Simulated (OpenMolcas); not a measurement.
**NH2 (SMILES [NH2]), step by step**

Aim: a series of 9 runs (ROHF/3-21G, CASSCF(7,6)/3-21G, CASPT2(7,6)/3-21G, CASPT2[IPEA 0](7,6)/3-21G, SC-NEVPT2(7,6)/3-21G, PC-NEVPT2(7,6)/3-21G, MC-PDFT[tPBE](7,6)/3-21G, MRCI(7,6)/3-21G, and more) of NH2. 

The calculation is run with OpenMolcas 26.06.

### 1 The system as given

The species is NH2 (3 atoms), meant as a doublet with charge 0. SMILES: `[NH2]`. The N1–H2 distance was set to 2.028 Å, away from the relaxed value. At this shape a bond of the SMILES string is far longer than usual.

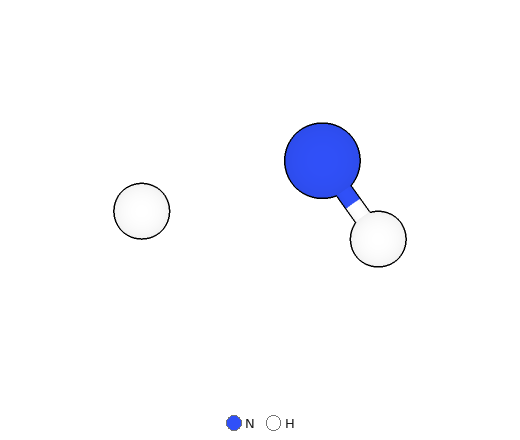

The structure, seen from a chosen angle (nitrogen blue, hydrogen white).

### 2 A single-point energy at ROHF/3-21G (run 1)

Contents of coord.xyz:

```xyz
3

N      0.458784    -1.184706     0.128089
H      0.155580     0.820260     0.174790
H     -0.311156    -1.640536    -0.349571
```

Contents of step1.input:

```
&GATEWAY
BasLib = $CurrDir
Coord = coord.xyz
Basis = 3-21G
Group = NoSym
&SEWARD
&SCF
UHF
Spin = 2
PrOrbitals = 1 1
&RASSCF
FileOrb = $Project.UnaOrb
Spin = 2
Nactel = 1 0 0
Inactive = 4
Ras2 = 1
OutOrbitals = Canonical
OrbListing = Nothing
```

The basis set 3-21G is read from a file made from the Basis Set Exchange's data (not shown).

The run is started by

```
$ export MOLCAS_MEM=1860
$ pymolcas step1.input > step1.log
```

The program printed:

```text
--- Start Module: gateway ---
[...]
--- Stop Module: gateway /rc=_RC_ALL_IS_WELL_ ---
[...]
      Basis functions           13
[...]
--- Start Module: scf ---
[...]
       Convergence after  18 Iterations
[...]
::    Total SCF energy                                -55.1571427592
[...]
      Total spin, S                                     0.8783519923
[...]
--- Stop Module: scf /rc=_RC_ALL_IS_WELL_ ---
[...]
--- Start Module: rasscf ---
[...]
      Number of active orbitals                  1
[...]
      Spin quantum number                      0.5
[...]
      Active orbitals                            1
[...]
      Number of CSFs                             1
[...]
      Number of root(s) required                 1
[...]
      Convergence after 13 iterations
[...]
      printout of CI-coefficients larger than  0.05 for root  1
      energy=     -55.060677
      conf/sym  1     Coeff  Weight
             1  u   1.00000 1.00000
      Natural orbitals and occupation numbers for root  1
      sym 1:   1.000000
      ************************************************************************************************************************
      *                                                    Final results                                                     *
[...]
::    RASSCF root number  1 Total energy:    -55.06067675
[...]
      Total electronic charge=    9.000000
      Total            charge=   -0.000000
[...]
      Dipole Moment (debye):
      Origin of the operator (angstrom)=    0.3913   -1.0872    0.1010
                   X= -1.5609E+00               Y= -4.7557E-01               Z= -9.2012E-01           Total=  1.8732E+00
      Quadrupole Moment (debye*angstrom):
[...]
--- Stop Module: rasscf /rc=_RC_ALL_IS_WELL_ ---
[...]
```

Run time: 7.8 s. Hardware: 1 thread of AMD EPYC 7R43 (Zen 3), shared host; peak memory 0.37 GiB.

### 3 A single-point energy at CASSCF(7,6)/3-21G (run 2)

coord.xyz is that of step 2.

Contents of step2.input:

```
* H2N CASSCF

&GATEWAY
  BasLib
  $CurrDir
  Coord
  coord.xyz
  Basis
  3-21G
  Group
  NoSym

&SEWARD

&RASSCF
  FileOrb
  $CurrDir/step1.RasOrb
  Spin
  2
  Nactel
  7 0 0
  Inactive
  1
  Ras2
  6
  OrbListing
  Nothing
  OrbAppear
  Compact
```

The basis set 3-21G is read from a file made from the Basis Set Exchange's data (not shown).

The run is started by

```
$ export MOLCAS_MEM=1860
$ pymolcas step2.input > step2.log
```

The program printed:

```text
--- Start Module: gateway ---
[...]
--- Stop Module: gateway /rc=_RC_ALL_IS_WELL_ ---
--- Start Module: seward ---
[...]
      Basis functions           13
--- Stop Module: seward /rc=_RC_ALL_IS_WELL_ ---
[...]
--- Start Module: rasscf ---
[...]
      Number of active orbitals                  6
[...]
      Spin quantum number                      0.5
[...]
      Active orbitals                            6
[...]
      Number of CSFs                           210
[...]
      Number of root(s) required                 1
[...]
      Convergence after  9 iterations
[...]
      printout of CI-coefficients larger than  0.05 for root  1
      energy=     -55.191849
      conf/sym  111111     Coeff  Weight
             1  222u00   0.84541 0.71472
             5  22udu0  -0.26343 0.06940
             6  22uud0  -0.15152 0.02296
            32  220u20   0.42003 0.17643
            61  202u02   0.08666 0.00751
      Natural orbitals and occupation numbers for root  1
      sym 1:   1.997106   1.974883   1.545677   1.000000   0.455342   0.026992
      ************************************************************************************************************************
      *                                                    Final results                                                     *
[...]
::    RASSCF root number  1 Total energy:    -55.19184855
[...]
      Total electronic charge=    9.000000
      Total            charge=   -0.000000
[...]
      Dipole Moment (debye):
      Origin of the operator (angstrom)=    0.3913   -1.0872    0.1010
                   X= -1.3819E+00               Y= -6.0933E-01               Z= -8.3489E-01           Total=  1.7257E+00
      Quadrupole Moment (debye*angstrom):
[...]
--- Stop Module: rasscf /rc=_RC_ALL_IS_WELL_ ---
[...]
```

Wall time 5.7 s (1 thread of AMD EPYC 7R43 (Zen 3), shared host); peak memory 0.37 GiB.

Runs 3 to 8 aren't shown in full; the table further down has their settings and results.

### 4 The energy at MRACPF(7,6)/3-21G (run 9)

coord.xyz is that of step 3.

Contents of step9.inp:

```
&GATEWAY
 BasLib=$CurrDir
 Coord=coord.xyz
 Basis=3-21G
 Group=NoSym

&SEWARD

&RASSCF
 FileOrb=$CurrDir/step2.RasOrb
 Spin=2
 Nactel=7 0 0
 Inactive=1
 Ras2=6
 OrbListing=Nothing
 OrbAppear=Compact

&MOTRA
 LumOrb
 Frozen=1

&GUGA
 Electrons=7
 Spin=2
 Inactive=0
 Active=6
 CIAll=1

&MRCI
 ACPF
```

The basis set 3-21G is read from a file made from the Basis Set Exchange's data (not shown).

The run is started by

```
$ export MOLCAS_MEM=1860
$ pymolcas step9.inp > step9.log
```

The program printed:

```text
--- Start Module: gateway ---
[...]
--- Stop Module: gateway /rc=_RC_ALL_IS_WELL_ ---
[...]
      Basis functions           13
[...]
      Number of active orbitals                  6
[...]
      Spin quantum number                      0.5
[...]
      Active orbitals                            6
[...]
      Number of CSFs                           210
[...]
      Number of root(s) required                 1
[...]
      Convergence after  4 iterations
[...]
      printout of CI-coefficients larger than  0.05 for root  1
      energy=     -55.191849
      conf/sym  111111     Coeff  Weight
             1  222u00  -0.84541 0.71472
             5  22udu0   0.26343 0.06940
             6  22uud0   0.15152 0.02296
            32  220u20  -0.42003 0.17643
            61  202u02  -0.08666 0.00751
      Natural orbitals and occupation numbers for root  1
      sym 1:   1.997106   1.974882   1.545675   1.000000   0.455344   0.026993
      ************************************************************************************************************************
      *                                                    Final results                                                     *
[...]
::    RASSCF root number  1 Total energy:    -55.19184855
[...]
      Dipole Moment (debye):
      Origin of the operator (angstrom)=    0.3913   -1.0872    0.1010
                   X= -1.3819E+00               Y= -6.0930E-01               Z= -8.3488E-01           Total=  1.7257E+00
      Quadrupole Moment (debye*angstrom):
[...]
      *** WARNING: Default frozen orbitals is overwritten by user input.
      *** Default values:   1
[...]
--- Start Module: guga ---
[...]
--- Stop Module: guga /rc=_RC_ALL_IS_WELL_ ---
--- Start Module: mrci ---
[...]
       USE THE DEFAULT ACPF G-VALUE GFAC=  0.28571428571428570
[...]
    MR ACPF CALCULATION.
[...]
            REFERENCE CI ENERGY:   -55.19184855
[...]
        ACPF CORRELATION ENERGY:    -0.04485897
                    ACPF ENERGY:   -55.23670752
[...]
      Total electronic charge=    9.000000
      Total            charge=   -0.000000
[...]
  ACPF State   1     Total energy:    -55.23670752
[...]
--- Stop Module: mrci /rc=_RC_ALL_IS_WELL_ ---
[...]
```

Run time: 6 s. Hardware: 1 thread of AMD EPYC 7R43 (Zen 3), shared host; peak memory 0.37 GiB.

### 5 Overview of the runs

| run | level | active rule | inactive | energy (Eh) | dipole moment (D) of the reference | wall time |
| --- | --- | --- | --- | --- | --- | --- |
| 1 | ROHF/3-21G | – | – | -55.060677 | 1.87 | 7.8 s |
| 2 | CASSCF(7,6)/3-21G | full valence | 1 | -55.191849 | 1.73 | 5.7 s |
| 3 | CASPT2(7,6)/3-21G | full valence | 1 | -55.231550 | 1.73 | 5.1 s |
| 4 | CASPT2[IPEA 0](7,6)/3-21G | full valence | 1 | -55.232629 | 1.73 | 4.8 s |
| 5 | SC-NEVPT2(7,6)/3-21G | full valence | 1 | -55.227869 | 1.73 | 5.7 s |
| 6 | PC-NEVPT2(7,6)/3-21G | full valence | 1 | -55.228424 | 1.73 | 5.1 s |
| 7 | MC-PDFT[tPBE](7,6)/3-21G | full valence | 1 | -55.347586 | 1.73 | 5.7 s |
| 8 | MRCI(7,6)/3-21G | full valence | 1 | -55.236260 | 1.73 | 6 s |
| 9 | MRACPF(7,6)/3-21G | full valence | 1 | -55.236708 | 1.73 | 6 s |

### 6 Results

| quantity | value |
| --- | --- |
| run 9, MRACPF(7,6)/3-21G: total energy | -55.23671 Eh |
| run 9, MRACPF(7,6)/3-21G: dipole moment (CASSCF density) | 1.73 D |

In words: Below the ROHF energy at the same shape and in the same basis (3-21G): CASSCF(7,6) -131.2 mEh; CASPT2(7,6) -170.9 mEh; CASPT2[IPEA 0](7,6) -172.0 mEh; SC-NEVPT2(7,6) -167.2 mEh; PC-NEVPT2(7,6) -167.7 mEh; MRCI(7,6) -175.6 mEh. Active-space methods hold only the correlation inside their space unless a perturbation or CI step follows. All runs together took 52 s, the longest 7.8 s.
